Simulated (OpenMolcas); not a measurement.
Excited-state calculation of H2Se (part 1 of 3)

The run: excited-state calculation of H2Se, SMILES [SeH2]. Method and program: MC-PDFT (tOreLYP)/6-31G** (OpenMolcas 26.06).

The geometry comes from this level: PBE0-D4/def2-TZVP.

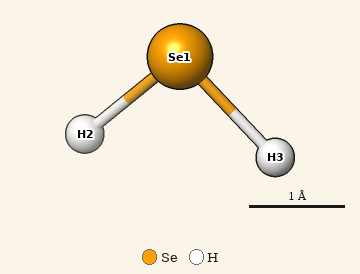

*The structure (ball-and-stick view, seen at a tilt; atoms are numbered from 1 in the order of the input).*

Input file:
```
* H2Se MC-PDFT

&gateway
  xbas
  Se.6-31G**
  H.6-31G**
  End of Basis
  zmat
  Se1
  H2 1 1.466828
  H3 1 1.466823 2 91.17752
  End of ZMAT

&seward
  gridinput
  Grid=UltraFine
  End of Grid

&rasscf
  fileorb=$CurrDir/step2.RasOrb
  spin=1
  nactel=8 0 0
  inactive=14
  ras2=8
  ciroot=3 3 1
  orblisting=Few
  xmsi

&mcpdft
  ksdft=T:OreLYP
  mspdft
```

Command:
```bash
export MOLCAS_MEM=1860
pymolcas step3.input > step3.log
```

What the program printed:
```
--- Start Module: gateway ---

                                              &GATEWAY

                       available to each process: 1.9 GB of memory, 1 thread

++    Symmetry information:
      ---------------------

                    Character Table for C1

                             E
                    a        1  x, y, xy, Rz, z, xz, Ry, yz, Rx, I
--

++    Basis set information:
      ----------------------

      Basis set label: SE.6-31G**.....

      Electronic valence basis set:
      ------------------
      Associated Effective Charge  34.000000 au
      Associated Actual Charge     34.000000 au
      Nuclear Model: Point charge

      Shell  nPrim  nBasis  Cartesian Spherical Contaminant
         s      22       5        X
         p      16       4        X
         d       5       3        X

      Basis set label: H.6-31G**.....

      Electronic valence basis set:
      ------------------
      Associated Effective Charge   1.000000 au
      Associated Actual Charge      1.000000 au
      Nuclear Model: Point charge

      Shell  nPrim  nBasis  Cartesian Spherical Contaminant
         s       4       2        X
         p       1       1        X
--

++    Molecular structure info:
      -------------------------

                    ************************************************
                    **** Cartesian Coordinates / bohr, angstrom ****
                    ************************************************

     Center  Label                x              y              z                     x              y              z
        1      SE1              0.000000       0.000000       0.000000              0.000000       0.000000       0.000000
        2      H2               0.000000       0.000000       2.771903              0.000000       0.000000       1.466828
        3      H3               2.771308       0.000000      -0.056963              1.466513       0.000000      -0.030143

                    ***************************************
                    *    InterNuclear Distances / bohr    *
                    ***************************************

               1 SE1           2 H2            3 H3
    1 SE1      0.000000
    2 H2       2.771903        0.000000
    3 H3       2.771894        3.960130        0.000000

                    *******************************************
                    *    InterNuclear Distances / angstrom    *
                    *******************************************

               1 SE1           2 H2            3 H3
    1 SE1      0.000000
    2 H2       1.466828        0.000000
    3 H3       1.466823        2.095611        0.000000

                    **************************************
                    *    Valence Bond Angles / degree    *
                    **************************************
                          Atom centers                 Phi
                      2 H2       1 SE1      3 H3        91.18
--

            Nuclear Potential Energy             24.78444000 au

--- Stop Module: gateway /rc=_RC_ALL_IS_WELL_ ---

--- Start Module: seward ---

                                              &SEWARD

                       available to each process: 1.9 GB of memory, 1 thread

               SEWARD will generate:
                  Multipole Moment integrals up to order  2
                  Kinetic Energy integrals
                  Nuclear Attraction integrals (point charge)
                  One-Electron Hamiltonian integrals
                  Velocity integrals
                  Orbital angular momentum around (  0.0341   0.0000   0.0334 )
                  Velocity quadrupole around (  0.0341   0.0000   0.0334 )
                  Two-Electron Repulsion integrals

                   Integrals are discarded if absolute value <: 1.00E-14
                   Integral cutoff threshold is set to       <: 1.00E-16

            Nuclear Potential Energy             24.78444000 au

      Basis set specifications :
      Symmetry species         a
      Basis functions           45

--- Stop Module: seward /rc=_RC_ALL_IS_WELL_ ---
--- Module seward spent 1 second ---

--- Start Module: rasscf ---

                                              &RASSCF

                       available to each process: 1.9 GB of memory, 1 thread

      Header of the ONEINT file:
      --------------------------

      OrdInt status: non-squared

      Cartesian coordinates in angstrom:
      -----------------------------------------------------
      No.  Label        X            Y            Z
      -----------------------------------------------------
       1   SE1        0.00000000   0.00000000   0.00000000
       2   H2         0.00000000   0.00000000   1.46682800
       3   H3         1.46651324   0.00000000  -0.03014344
      -----------------------------------------------------
      Nuclear repulsion energy =   24.78444000

++    Wave function specifications:
      -----------------------------

      Number of closed shell electrons          28
      Number of electrons in active shells       8
      Max number of holes in RAS1 space          0
      Max nr of electrons in RAS3 space          0
      Number of inactive orbitals               14
      Number of active orbitals                  8
      Number of secondary orbitals              23
      Spin quantum number                      0.0
      State symmetry                             1
--

++    Orbital specifications:
      -----------------------

      Symmetry species                           1
                                                 a
      Frozen orbitals                            0
      Inactive orbitals                         14
      Active orbitals                            8
      RAS1 orbitals                              0
      RAS2 orbitals                              8
      RAS3 orbitals                              0
      Secondary orbitals                        23
      Deleted orbitals                           0
      Number of basis functions                 45
--

++    CI expansion specifications:
      ----------------------------

      Number of CSFs                          1764
      Number of spin combinations             2485
      Number of determinants                  4900
      Number of root(s) required                 3
      Root chosen for geometry opt.              3
      CI roots used                              1     2     3
      weights                                0.333 0.333 0.333
      highest root included in the CI            3
      max. size of the explicit Hamiltonian    200
--

++    Optimization specifications:
      ----------------------------

      RASSCF algorithm: Conventional
      Maximum number of macro iterations       200
      Maximum number of SX iterations          100
      Threshold for RASSCF energy            1.000E-08
      Threshold for max MO rotation          1.000E-01
      Threshold for max BLB element          1.000E-04
      Level shift parameter                  5.000E-01
      Make Quasi-Newton update
--

      The MO-coefficients are taken from the file:
      step2.RasOrb
      Title: RASSCF average (pseudo-natural) orbitals

      Total molecular charge    0.00

      ************************************************************************************************************************
      *                                            Wave function control section                                             *
      ************************************************************************************************************************

                                         RASSCF iterations: Energy and convergence statistics
                                         ----------------------------------------------------

          iter iter root      energy       change     param      element    value   shift minimum  type update hh:mm:ss
 Nr of preliminary CI iterations:   4
      Total energies have been shifted. Add                -2000.00 au
        1   1    4    0  -400.58295152    0.00E+00   1.65E-04   16  26 1 -1.11E-05   0.11   0.00    SX    NO    0:00:00
        2   1    3    0  -400.58295152   -3.32E-09   6.44E-05   20  23 1  3.28E-06   0.11   0.00    SX    NO    0:00:00
        3   1    3    0  -400.58295153   -4.89E-10  -2.69E-05   20  23 1  1.85E-06   0.11   0.00    SX    NO    0:00:00
        4   5    4    0  -400.58295176   -2.35E-07* -9.09E-05   17  29 1  8.05E-06   0.11   0.00    SX    NO    0:00:00
        5   1    3    0  -400.58295176   -1.05E-09  -4.96E-05   17  29 1  2.55E-06   0.11   1.45    QN   YES    0:00:00
      Convergence after  5 iterations
        6   1    3    0  -400.58295176   -1.64E-10  -4.96E-05   20  23 1 -7.00E-07   0.11   1.45    QN   YES    0:00:00

 =======================================================================

           Do_Rotate.txt is found in scratch directory.
           Following properties are for XMS intermediate states.

 =======================================================================

      ************************************************************************************************************************
                                                      Wave function printout:
                       occupation of active orbitals, and spin coupling of open shells (u,d: Spin up or down)
      ************************************************************************************************************************

      Note: transformation to natural orbitals
      has been made, which may change the order of the CSFs.

      printout of CI-coefficients larger than  0.05 for root  1
      energy=   -2400.742176
      conf/sym  11111111     Coeff  Weight
             1  22220000  -0.97787 0.95623
             7  22u20d00   0.05176 0.00268
            10  2u22d000   0.06792 0.00461
            58  22022000   0.06572 0.00432
            69  2ud2ud00   0.09178 0.00842
            88  20222000   0.06639 0.00441

      printout of CI-coefficients larger than  0.05 for root  2
      energy=   -2400.536040
      conf/sym  11111111     Coeff  Weight
             2  222ud000  -0.97864 0.95773
            29  22udud00  -0.07071 0.00500
            40  2u2d0200  -0.06369 0.00406
            44  2u2du00d   0.05209 0.00271
           215  220ud200   0.05086 0.00259
           234  2udu2d00   0.05613 0.00315

      printout of CI-coefficients larger than  0.05 for root  3
      energy=   -2400.470639
      conf/sym  11111111     Coeff  Weight
             3  222u0d00  -0.96664 0.93439
            28  22ud2000  -0.08043 0.00647
            30  22ud0200  -0.06442 0.00415
            39  2u2dud00  -0.14332 0.02054
           214  220u2d00  -0.06121 0.00375
           235  2udud200  -0.06535 0.00427
           274  202u2d00  -0.07814 0.00611

      Natural orbitals and occupation numbers for root  1
      sym 1:   1.992301   1.967083   1.969304   1.997334   0.037107   0.023781   0.007698   0.005393

      Natural orbitals and occupation numbers for root  2
      sym 1:   1.991422   1.976514   1.974406   1.000000   0.998544   0.037203   0.012156   0.009755

      Natural orbitals and occupation numbers for root  3
      sym 1:   1.994553   1.950515   1.972004   1.000000   0.072166   0.993934   0.009123   0.007704

      ************************************************************************************************************************
      *                                                    Final results                                                     *
      ************************************************************************************************************************

++    Final optimization conditions:
      ------------------------------

      Average CI energy                           -2400.58295176
      RASSCF energy for state  3                  -2400.47063886
      Super-CI energy                                -0.00000000
      RASSCF energy change                            0.00000000
      Max change in MO coefficients               9.391E-05
      Max non-diagonal density matrix element    -4.963E-05
      Maximum BLB matrix element                 -6.997E-07
      (orbital pair  20,  23 in symmetry   1)
      Norm of electronic gradient            7.144E-02
--

      Final state energy(ies):
      ------------------------

::    RASSCF root number  1 Total energy:  -2400.74217631
::    RASSCF root number  2 Total energy:  -2400.53604011
::    RASSCF root number  3 Total energy:  -2400.47063886

++    Molecular orbitals:
      -------------------

      Pseudonatural active orbitals and approximate occupation numbers

      Molecular orbitals for symmetry species 1: a

      Orbital                 1         2         3         4         5         6         7         8         9        10
      Energy          -460.8769  -60.7008  -54.3066  -54.3063  -54.3060   -8.9506   -6.6814   -6.6807   -6.6796   -2.6480
      Occ. No.           2.0000    2.0000    2.0000    2.0000    2.0000    2.0000    2.0000    2.0000    2.0000    2.0000
```

The OpenMolcas run behind this (3 atoms in its input) needed 8.4 s of wall time on one thread of Intel Xeon Platinum 8259CL (Skylake/Cascade Lake). The host was shared with other jobs, which can slow a run.
